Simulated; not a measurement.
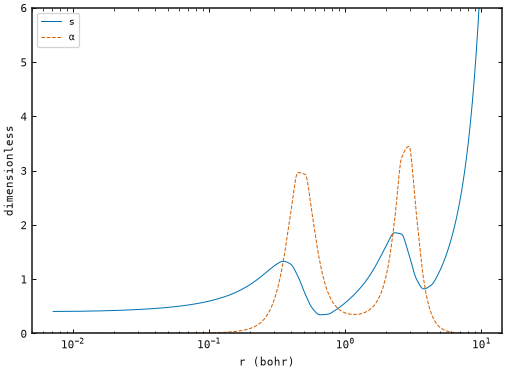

System: a free N atom, configuration [He] 2s2 2p2 3s1 (high spin). Computed with the in-house radial solver: scalar-relativistic Kohn-Sham, LDA (Slater exchange, Perdew-Wang correlation), spin-polarised, spherical densities, finite nucleus.

The plot shows the reduced density gradient s and the kinetic indicator α = (τ − τW)/τunif, the ingredients of GGAs and meta-GGAs.

Read the plot.

s starts near 0.41 at the inner end, has maxima between the shells at r = 0.35 bohr (1.33) and 2.3 bohr (1.85), and grows in the tail, to 6.5 at 9.8 bohr (off the top of the plot). α peaks at r = 0.45 bohr (3.0) and 2.9 bohr (3.4), where shells overlap, and is small where one s orbital dominates.

Run time: the run behind this took 0.1 s (wall time) on one thread of Arm Neoverse N1. The host was shared, so the time is rough.
